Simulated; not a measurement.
A series of calculations on AlH3O2BrCl

Part 1: Relaxation

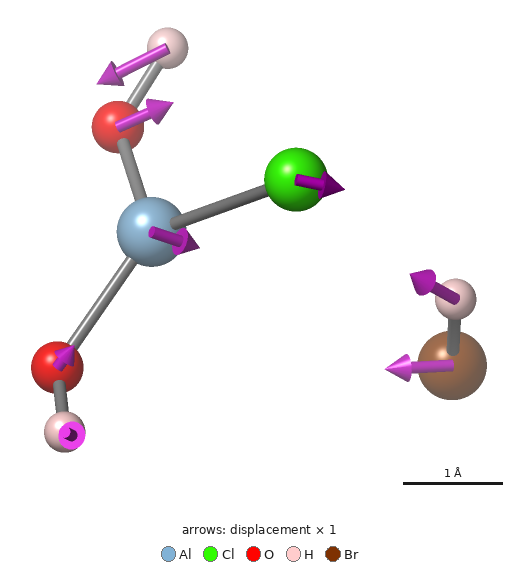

A relaxation of AlH₃O₂BrCl. The starting structure is drawn; purple arrows show the displacements, at their true length. The two geometries are superimposed by the best rigid fit.

A ball-and-stick model, seen at a tilt.

The run was meant to prepare an end point of a later path (reaction) calculation, from a guessed geometry; whether the relaxed structure still is that end point isn't judged here.

Computed with an electronic-structure code, RKS LDA/def2-SVP.

The input:
```yaml
crystal:
  periodic: [false, false, false]
  atoms:
    - { symbol: Al, position_ang: [-0.017712, -0.402276, -0.085864] }
    - { symbol: Cl, position_ang: [0.104941, -0.644311, 2.092941] }
    - { symbol: O, position_ang: [1.375278, -0.482856, -1.023704] }
    - { symbol: H, position_ang: [2.279409, -0.563387, -0.683589] }
    - { symbol: O, position_ang: [-1.506502, -0.355067, -0.862748] }
    - { symbol: H, position_ang: [-2.371169, -0.266093, -0.433817] }
    - { symbol: Br, position_ang: [0.005036, 3.02514, 1.023706] }
    - { symbol: H, position_ang: [0.111419, 1.91755, 2.043474] }
basis:
  gaussian: { orbitals: def2-SVP }
hamiltonian:
  xc: lda
relax:
  f_tol: 0.03
  max_steps: 50
```

Command:
```bash
dft run input.yaml --threads 4 --pin off --max-ram 5120MiB --backend cpu --events-out ev --progress --plain --runs-dir out
```

> What did the optimiser do to the structure, and how much energy did it gain?

H6 moves most after the best rigid fit: 0.82 Å. By element the largest moves are H 0.82 Å, Br 0.73 Å, O 0.65 Å, Al 0.59 Å, Cl 0.52 Å. Among the contacts that change: Al1–Br7 3.603 → 2.390 Å, Cl2–H8 2.562 → 1.458 Å, Al1–H8 3.152 → 2.257 Å, Cl2–Br7 3.823 → 3.182 Å. New bonds form, among them: Al1–Br7 (3.60 → 2.39 Å), Cl2–H8 (2.56 → 1.46 Å). Bond angles that change, for instance: Cl2–Al1–O5 120.8° → 102.6°, Cl2–Al1–O3 120.1° → 112.5°, O3–Al1–O5 118.5° → 122.3°. After 40 accepted moves (48 points after the start) the energy has fallen by 0.484 eV. The largest force component goes from 1.1 to 0.018 eV/Å. The line search rejected the trial steps at points 10, 15, 17, 20, 25, 27, 34, 36 of the run, counted from 0. The forces were under the threshold at step 26 (counted from 0), but the run went on from there.

Limits of the set-up: the start holds two separate molecules, 2.6 Å apart at their closest, whose relative position is a soft coordinate and is computed without a dispersion correction.

Part 2: Relaxation

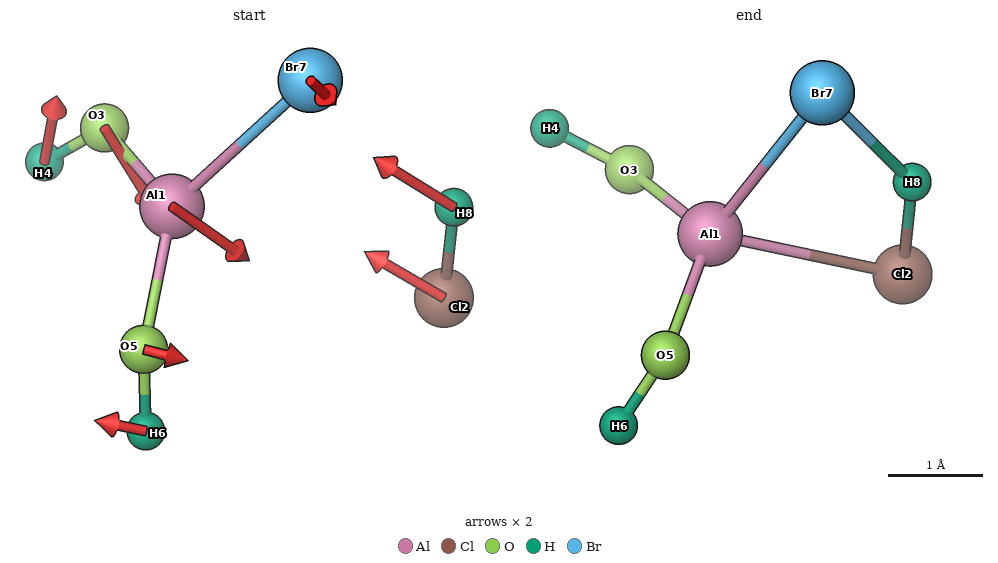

The structure of AlH3O2BrCl before (left) and after (right) a relaxation, at one scale. The red arrows give the displacements, magnified 2 times.

The picture is a ball-and-stick view, seen at a tilt.

The run was meant to prepare an end point of a later path (reaction) calculation, from a guessed geometry; whether the relaxed structure still is that end point isn't judged here.

All numbers below come from RKS LDA/def2-SVP. (no spin polarisation; force threshold 0.03 eV/Å; at most 50 steps)

> What changed between the two?

O3 moves most after the best rigid fit: 0.64 Å. Largest moves by element: O 0.64 Å, Al 0.62 Å, H 0.59 Å, Cl 0.52 Å, Br 0.30 Å. Some distances before and after: Al1–Cl2 3.420 → 2.335 Å, Br7–H8 2.745 → 1.881 Å, Al1–H8 3.078 → 2.240 Å, Cl2–Br7 3.875 → 3.188 Å. New bonds form, among them: Al1–Cl2 (3.42 → 2.34 Å), Br7–H8 (2.74 → 1.88 Å). Among the angles between lasting bonds that change: Al1–O5–H6 132.0° → 122.8°, O5–Al1–Br7 116.5° → 107.6°, O3–Al1–Br7 112.5° → 116.0°. Among other motions, groups turn about Al1–O3 by about 85°, Al1–O5 by about 35°. After 16 accepted moves (19 points after the start) the energy has fallen by 54.1 kJ/mol. Largest force component: 1.3 eV/Å at the start, 0.026 eV/Å at the end. The line search rejected the trial steps at points 9, 13, 16 of the run, counted from 0.

Limits of the set-up: the start holds two separate molecules, 2.7 Å apart at their closest, whose relative position is a soft coordinate and is computed without a dispersion correction.

Part 3: Path

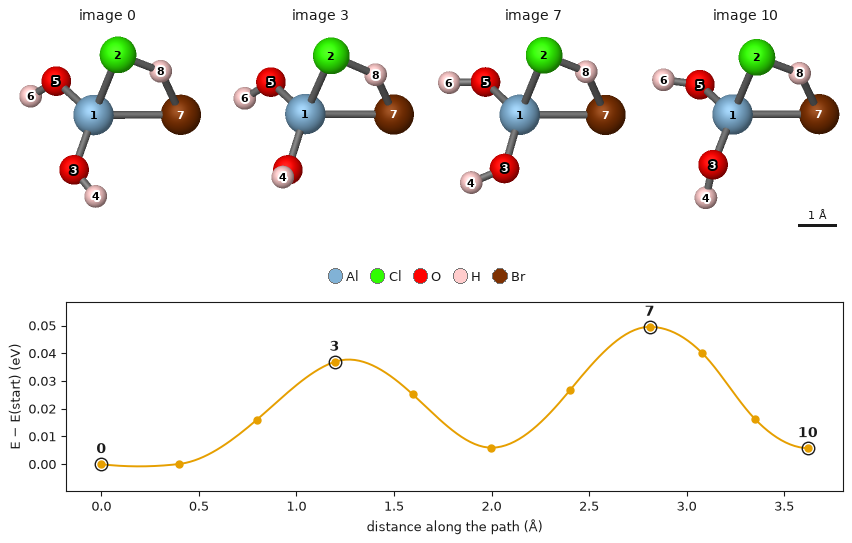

A search for the minimum-energy path of AlH3O2BrCl by the nudged elastic band. Images are numbered from 0 (start) to 10 (end). Style: ball-and-stick. Shown at a tilt.

The calculation used RKS LDA/def2-SVP. Run with 9 movable images; climbing image; force threshold 0.05 eV/Å; iteration limit 60; starting path through a guess of the saddle point.

Describe the mechanism and the energy profile.

The path has more than one stage, and so few images may leave a stage unresolved. No bond forms or breaks between the ends. Among the angles between lasting bonds that change up to the highest image: O3–Al1–O5 122.3° → 129.2°, Cl2–Al1–O3 112.5° → 106.1°. The highest point, image 7, lies 0.050 eV above the start and 0.044 eV above the end; the end is at +0.006 eV relative to the start. The profile has 2 maxima (images 3, 7) with a dip at image 5 (+0.006 eV), so the process runs in steps. The band converged in 23 iterations. The largest component of the band force went from 40 to 0.037 eV/Å. The climbing image converged on the top of the path. Its vibrational analysis gives one imaginary mode (167i cm⁻¹), as a transition state must have.

Cost: 90 s on 4 threads of INTEL(R) XEON(R) PLATINUM 8581C CPU @ 2.30GHz (Emerald Rapids), on a shared host, peak memory 0.19 GiB.
